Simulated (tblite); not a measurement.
## Run report: C₄H₅F, geometry relaxation

System: C₄H₅F, SMILES FC1=CCC1.
Method: GFN2-xTB geometry optimisation, gas phase (tblite 0.8.0).

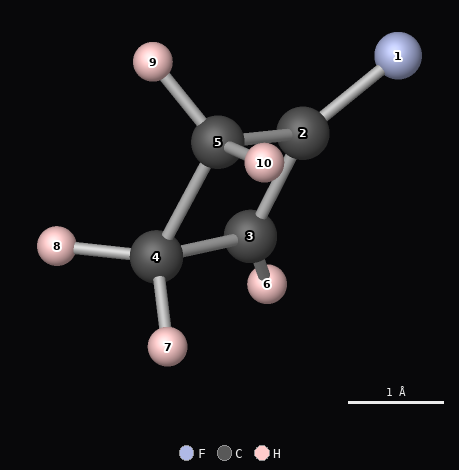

*The input geometry (ball-and-stick view, seen at a tilt; atoms are numbered from 1 in the order of the input).*

Bond lengths as drawn: C–C 1.36 to 1.53 Å, C–F 1.34 Å and C–H 1.07 to 1.10 Å.

Input
```
{"job": {"xc": "GFN2-xTB", "basis": "xTB", "kind": "relax"}, "charge": 0, "multiplicity": 1}
F      1.195200     2.148700     0.135400
C      0.602800     0.945700     0.054500
C      1.102500    -0.316900     0.062400
C     -0.271800    -0.943800    -0.055100
C     -0.832900     0.481400    -0.033400
H      2.092400    -0.721800     0.108700
H     -0.582500    -1.560000     0.803100
H     -0.463800    -1.507200    -0.962200
H     -1.355300     0.763900    -0.956300
H     -1.477700     0.714700     0.820400
```

The first line tells a small driver script what to run in tblite; the rest is the geometry in Å.

Machine: 1 CPU thread, shared host.

Command:
```bash
OMP_NUM_THREADS=1 python <driver script> task.json out
```

Output
```
step      E/eV     max force
  0    -429.56364    2.063
  1    -429.59381    1.746
  2    -429.61786    0.459
  3    -429.62444    0.288
  4    -429.63170    0.187
  5    -429.63407    0.177
  6    -429.63671    0.104
  7    -429.63766    0.094
  8    -429.63835    0.064
  9    -429.63868    0.045
 10    -429.63889    0.047
 11    -429.63903    0.036
 12    -429.63903    0.036
 13    -429.63908    0.025
 14    -429.63912    0.030
 15    -429.63914    0.012
 16    -429.63915    0.014
 17    -429.63916    0.008
 18    -429.63916    0.006
 19    -429.63916    0.005
 20    -429.63916    0.004
```

Trajectory as extended XYZ (Å, eV, eV/Å), 12 frames, from step=0 to step=20
```
10
Properties=species:S:1:pos:R:3:forces:R:3 step=0 energy=-429.56364
F     1.1952    2.1487    0.1354   -0.4160  -0.2650  -0.0460
C     0.6028    0.9457    0.0545    0.4370  -2.0100   0.1540
C     1.1025   -0.3169    0.0624   -0.5680   1.4250  -0.1110
C    -0.2718   -0.9438   -0.0551    0.3290  -0.2320   0.5700
C    -0.8329    0.4814   -0.0334   -0.3690   0.8370  -0.2820
H     2.0924   -0.7218    0.1087    0.0260  -0.0740  -0.0050
H    -0.5825   -1.5600    0.8031    0.1940   0.2040  -0.2320
H    -0.4638   -1.5072   -0.9622    0.0690   0.0270  -0.1290
H    -1.3553    0.7639   -0.9563    0.1000   0.0520   0.2050
H    -1.4777    0.7147    0.8204    0.1970   0.0340  -0.1240
10
Properties=species:S:1:pos:R:3:forces:R:3 step=1 energy=-429.59381
F     1.1892    2.1449    0.1347   -0.4960  -0.6670  -0.0700
C     0.6091    0.9170    0.0567   -0.5330   1.2520   0.1130
C     1.0944   -0.2965    0.0608    0.9570  -1.4600  -0.0180
C    -0.2671   -0.9471   -0.0469    0.0310   0.0870  -0.0080
C    -0.8382    0.4934   -0.0375    0.0330   0.1830  -0.0030
H     2.0928   -0.7229    0.1086   -0.3740   0.1660  -0.0180
H    -0.5798   -1.5571    0.7998    0.1410   0.0520   0.0290
H    -0.4628   -1.5068   -0.9640    0.1370   0.1130   0.0580
H    -1.3538    0.7646   -0.9534   -0.0130   0.1540  -0.0550
H    -1.4748    0.7152    0.8186    0.1170   0.1220  -0.0280
10
Properties=species:S:1:pos:R:3:forces:R:3 step=3 energy=-429.62444
F     1.1767    2.1317    0.1330   -0.2490  -0.1050  -0.0260
C     0.6030    0.9211    0.0598   -0.0160  -0.2830   0.0500
C     1.1025   -0.3094    0.0597   -0.0850   0.0330  -0.0190
C    -0.2646   -0.9446   -0.0463   -0.0120   0.0280  -0.0160
C    -0.8367    0.4986   -0.0381    0.0150  -0.0180  -0.0270
H     2.0888   -0.7216    0.1084    0.0660  -0.0540   0.0010
H    -0.5758   -1.5554    0.8004    0.1070   0.0480   0.0310
H    -0.4592   -1.5037   -0.9628    0.0980   0.0850   0.0280
H    -1.3542    0.7691   -0.9547    0.0080   0.1400  -0.0240
H    -1.4717    0.7188    0.8179    0.0690   0.1260   0.0020
10
Properties=species:S:1:pos:R:3:forces:R:3 step=5 energy=-429.63407
F     1.1538    2.1192    0.1306   -0.0510   0.1690   0.0090
C     0.5982    0.9074    0.0643    0.0320  -0.0390  -0.0290
C     1.1033   -0.3167    0.0582   -0.0100  -0.0120   0.0170
C    -0.2644   -0.9424   -0.0462   -0.0700  -0.1010   0.0170
C    -0.8364    0.5002   -0.0402   -0.0920  -0.0950  -0.0200
H     2.0906   -0.7246    0.1083    0.0650  -0.0740   0.0030
H    -0.5666   -1.5515    0.8029    0.0340   0.0020   0.0440
H    -0.4510   -1.4971   -0.9614    0.0180  -0.0220  -0.0760
H    -1.3534    0.7809   -0.9565    0.0490   0.0850   0.0290
H    -1.4652    0.7292    0.8175    0.0250   0.0880   0.0060
10
Properties=species:S:1:pos:R:3:forces:R:3 step=7 energy=-429.63766
F     1.1394    2.1226    0.1300   -0.0430   0.0350   0.0070
C     0.5970    0.9012    0.0644    0.0010   0.0870  -0.0350
C     1.1037   -0.3220    0.0586    0.0360  -0.0050   0.0140
C    -0.2674   -0.9466   -0.0463    0.0330  -0.0410  -0.0060
C    -0.8396    0.4953   -0.0414    0.0350   0.0240   0.0160
H     2.0945   -0.7305    0.1085   -0.0500  -0.0300   0.0000
H    -0.5609   -1.5505    0.8076   -0.0200  -0.0500   0.0270
H    -0.4464   -1.4961   -0.9655   -0.0220  -0.0640  -0.0440
H    -1.3503    0.7918   -0.9562    0.0290   0.0190   0.0220
H    -1.4610    0.7395    0.8178    0.0010   0.0250  -0.0020
10
Properties=species:S:1:pos:R:3:forces:R:3 step=9 energy=-429.63868
F     1.1334    2.1270    0.1303   -0.0320  -0.0030   0.0000
C     0.5974    0.9025    0.0623    0.0060   0.0010  -0.0030
C     1.1043   -0.3221    0.0595   -0.0090   0.0230  -0.0070
C    -0.2667   -0.9500   -0.0467    0.0210   0.0230  -0.0040
C    -0.8387    0.4945   -0.0408    0.0340   0.0200   0.0070
H     2.0934   -0.7344    0.1086   -0.0360  -0.0150   0.0020
H    -0.5604   -1.5531    0.8101   -0.0040  -0.0210  -0.0340
H    -0.4464   -1.4995   -0.9688   -0.0060  -0.0230   0.0380
H    -1.3476    0.7959   -0.9547    0.0130  -0.0040   0.0070
H    -1.4597    0.7438    0.8178    0.0120  -0.0020  -0.0060
10
Properties=species:S:1:pos:R:3:forces:R:3 step=10 energy=-429.63889
F     1.1313    2.1280    0.1304   -0.0170   0.0100   0.0000
C     0.5977    0.9031    0.0616    0.0070  -0.0140   0.0070
C     1.1044   -0.3215    0.0595   -0.0130   0.0120  -0.0110
C    -0.2659   -0.9503   -0.0468   -0.0010   0.0260   0.0000
C    -0.8376    0.4950   -0.0405    0.0070   0.0020  -0.0010
H     2.0920   -0.7356    0.1086   -0.0110  -0.0150   0.0020
H    -0.5605   -1.5543    0.8097    0.0050  -0.0060  -0.0420
H    -0.4467   -1.5010   -0.9686    0.0010  -0.0060   0.0470
H    -1.3466    0.7966   -0.9541    0.0080  -0.0040   0.0000
H    -1.4591    0.7447    0.8176    0.0150  -0.0050  -0.0020
10
Properties=species:S:1:pos:R:3:forces:R:3 step=12 energy=-429.63903
F     1.1296    2.1288    0.1305   -0.0050   0.0190   0.0000
C     0.5979    0.9035    0.0614    0.0040  -0.0110   0.0110
C     1.1043   -0.3211    0.0593   -0.0070   0.0000  -0.0100
C    -0.2654   -0.9500   -0.0469   -0.0140   0.0180   0.0030
C    -0.8368    0.4954   -0.0404   -0.0120  -0.0080  -0.0060
H     2.0909   -0.7367    0.1087    0.0060  -0.0150   0.0020
H    -0.5605   -1.5552    0.8087    0.0070   0.0020  -0.0320
H    -0.4469   -1.5021   -0.9676    0.0040   0.0020   0.0360
H    -1.3458    0.7970   -0.9537    0.0040  -0.0030  -0.0070
H    -1.4585    0.7451    0.8175    0.0130  -0.0040   0.0030
10
Properties=species:S:1:pos:R:3:forces:R:3 step=14 energy=-429.63912
F     1.1292    2.1295    0.1304   -0.0090   0.0020   0.0000
C     0.5980    0.9035    0.0620    0.0050  -0.0160   0.0010
C     1.1043   -0.3214    0.0588   -0.0110   0.0280  -0.0010
C    -0.2661   -0.9491   -0.0468    0.0120   0.0030  -0.0020
C    -0.8372    0.4952   -0.0406    0.0110   0.0130   0.0020
H     2.0910   -0.7374    0.1088   -0.0040  -0.0110   0.0000
H    -0.5602   -1.5552    0.8072   -0.0030  -0.0080   0.0030
H    -0.4467   -1.5021   -0.9659   -0.0040  -0.0090  -0.0020
H    -1.3456    0.7968   -0.9542    0.0010  -0.0010  -0.0060
H    -1.4578    0.7449    0.8177    0.0020  -0.0010   0.0050
10
Properties=species:S:1:pos:R:3:forces:R:3 step=16 energy=-429.63915
F     1.1288    2.1297    0.1305   -0.0060   0.0030   0.0010
C     0.5980    0.9035    0.0621   -0.0020   0.0140  -0.0010
C     1.1043   -0.3210    0.0587    0.0070  -0.0060   0.0000
C    -0.2658   -0.9489   -0.0468    0.0020  -0.0020  -0.0010
C    -0.8370    0.4956   -0.0406    0.0020   0.0020   0.0000
H     2.0907   -0.7379    0.1088   -0.0070  -0.0050   0.0000
H    -0.5602   -1.5555    0.8070    0.0000  -0.0020   0.0010
H    -0.4469   -1.5024   -0.9656   -0.0020  -0.0040  -0.0020
H    -1.3455    0.7967   -0.9544    0.0030   0.0000  -0.0010
H    -1.4576    0.7448    0.8179    0.0030   0.0000   0.0020
10
Properties=species:S:1:pos:R:3:forces:R:3 step=18 energy=-429.63916
F     1.1282    2.1302    0.1305   -0.0020   0.0060   0.0010
C     0.5981    0.9039    0.0621    0.0010   0.0010  -0.0020
C     1.1044   -0.3207    0.0586   -0.0020  -0.0010   0.0010
C    -0.2656   -0.9488   -0.0468   -0.0020  -0.0020  -0.0010
C    -0.8368    0.4959   -0.0407   -0.0010  -0.0060   0.0000
H     2.0903   -0.7386    0.1089   -0.0010  -0.0030   0.0000
H    -0.5602   -1.5558    0.8068    0.0020   0.0020   0.0010
H    -0.4470   -1.5029   -0.9654    0.0000   0.0000  -0.0020
H    -1.3453    0.7967   -0.9547    0.0020   0.0010   0.0020
H    -1.4572    0.7448    0.8181    0.0020   0.0010  -0.0010
10
Properties=species:S:1:pos:R:3:forces:R:3 step=20 energy=-429.63916
F     1.1278    2.1307    0.1307   -0.0020  -0.0010   0.0010
C     0.5982    0.9041    0.0620    0.0000  -0.0040  -0.0010
C     1.1044   -0.3207    0.0586   -0.0020   0.0010   0.0000
C    -0.2656   -0.9489   -0.0469    0.0000   0.0000   0.0000
C    -0.8368    0.4957   -0.0407    0.0000  -0.0010   0.0000
H     2.0900   -0.7392    0.1089    0.0010  -0.0010   0.0000
H    -0.5600   -1.5557    0.8068    0.0020   0.0020   0.0010
H    -0.4471   -1.5030   -0.9654    0.0010   0.0010   0.0000
H    -1.3450    0.7968   -0.9546    0.0000   0.0010   0.0010
H    -1.4570    0.7448    0.8182    0.0000   0.0010  -0.0010
```

Key numbers

| quantity | value |
| --- | --- |
| outcome | converged |
| total energy | −429.6392 eV |
| peak memory | 0.5 GiB |

The GFN2-xTB geometry optimisation behind this (10 atoms in its input) took 0.06 s (wall time) on one thread of Arm Neoverse V1. The machine was shared, so the time is rough.
